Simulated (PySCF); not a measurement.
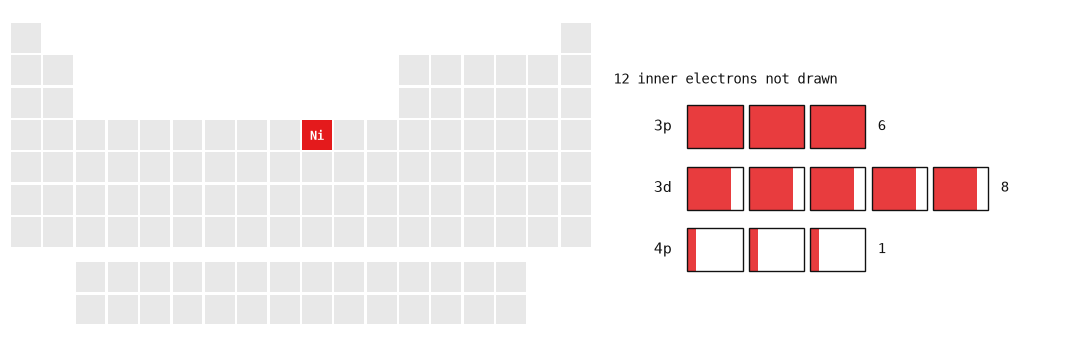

*Left, the place of nickel in the periodic table; right, the outer shells of the nominal configuration: a box for each of the 2l + 1 orbitals, shaded by the share of the shell that is filled, with the electron count at the right.*

**Atomic calculation, with input and output: Ni⁺**

Ni⁺, configuration 1s2 2s2 2p6 3s2 3p6 3d8 4p1, multiplicity 4. Computed at this level: unrestricted PBE0, aug-cc-pVDZ-DK, spin-free X2C-1e, Gaussian nucleus (PySCF).

**The input**
```python
from pyscf import gto, scf, dft, mp, cc
import basis_set_exchange as bse
mol = gto.M(atom="Ni 0 0 0", charge=1, spin=3, symmetry="D2h",
            basis=gto.basis.parse(bse.get_basis("aug-cc-pVDZ-DK", elements=["Ni"], fmt="nwchem")),
            nucmod="G")
mf = dft.UKS(mol, xc="PBE0").sfx2c1e()
mf.irrep_nelec = {'Ag': (5, 3), 'B1g': (1, 1), 'B2g': (1, 1), 'B3g': (1, 1), 'B1u': (2, 2), 'B2u': (3, 2), 'B3u': (2, 2)}
mf.kernel()
```

The script is an equivalent of what the driver set up; the driver started from orbitals of its own, so the log can be shorter than this script's would be, and it computed the properties (radii, ⟨L²⟩, response) afterwards. It held the occupations shell by shell, which the script's counts by irreducible representation don't always enforce.

**The program's output (extracts)**
```
damping factor = 0
level_shift factor = 0
DIIS = <class 'pyscf.scf.diis.CDIIS'>
diis_start_cycle = 1
diis_space = 10
diis_damp = 0
SCF conv_tol = 1e-09
SCF conv_tol_grad = None
number electrons alpha = 15  beta = 12
XC functionals = PBE0
    C. Adamo and V. Barone.,  J. Chem. Phys. 110, 6158 (1999)
    M. Ernzerhof and G. E. Scuseria.,  J. Chem. Phys. 110, 5029 (1999)
cycle= 1 E= -1519.8103718564  delta_E= -0.00558  |g|= 0.0846  |ddm|= 0.218
cycle= 2 E= -1519.80897669199  delta_E= 0.0014  |g|= 0.122  |ddm|= 0.162
cycle= 3 E= -1519.81172021744  delta_E= -0.00274  |g|= 0.00221  |ddm|= 0.093
cycle= 4 E= -1519.81172262966  delta_E= -2.41e-06  |g|= 0.000138  |ddm|= 0.01
cycle= 5 E= -1519.81172264796  delta_E= -1.83e-08  |g|= 2.54e-05  |ddm|= 0.000605
cycle= 6 E= -1519.81172264842  delta_E= -4.57e-10  |g|= 2.42e-06  |ddm|= 7.09e-05
converged SCF energy = -1519.81172264842  <S^2> = 3.7506066  2S+1 = 4.0003033
```

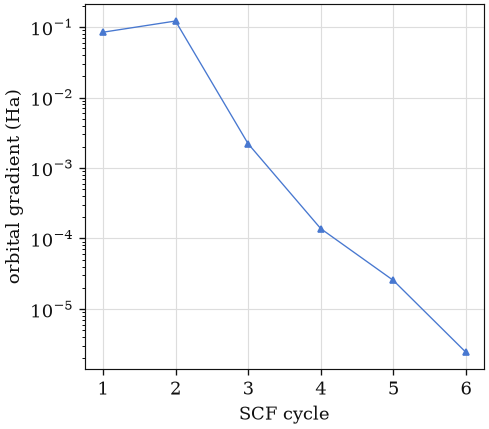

*Convergence: orbital gradient against the SCF cycle.*

The residual falls almost steadily, with no more than small rises or pauses. It goes from 0.085 to 2.4×10⁻⁶ in 6 steps.

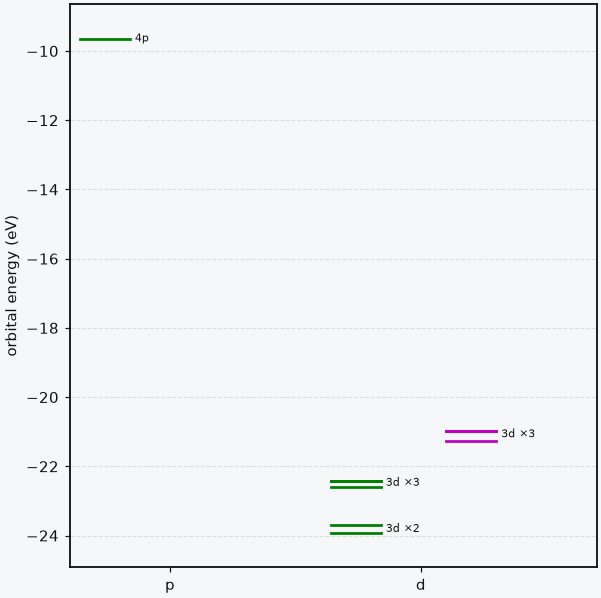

*Orbital energies of the mean field, from the top down to −23.9 eV, by angular momentum, α spin at the left of each column and β at the right; ×n counts the orbitals under one label. Empty levels that the record names by l alone aren't drawn.*

The highest filled orbital is 4p α at −9.64 eV, the lowest empty one d β at −13.9 eV.

**Key numbers**

- outcome: converged
- total energy: −1519.8117 hartree
- ⟨S²⟩: 3.751
- ⟨L²⟩: 14.01
- SCF iterations: 6
- hardware: 1 CPU thread, shared host
- CPU time: 17 s (integrals apart)

**Notes**

The driver held the occupations shell by shell, and empty s levels lie below the filled 4p. This is not the ground configuration of the species. ⟨L²⟩ departs from that of the intended term, so the determinant mixes terms. Caveats: unstable response matrix: no polarizability.
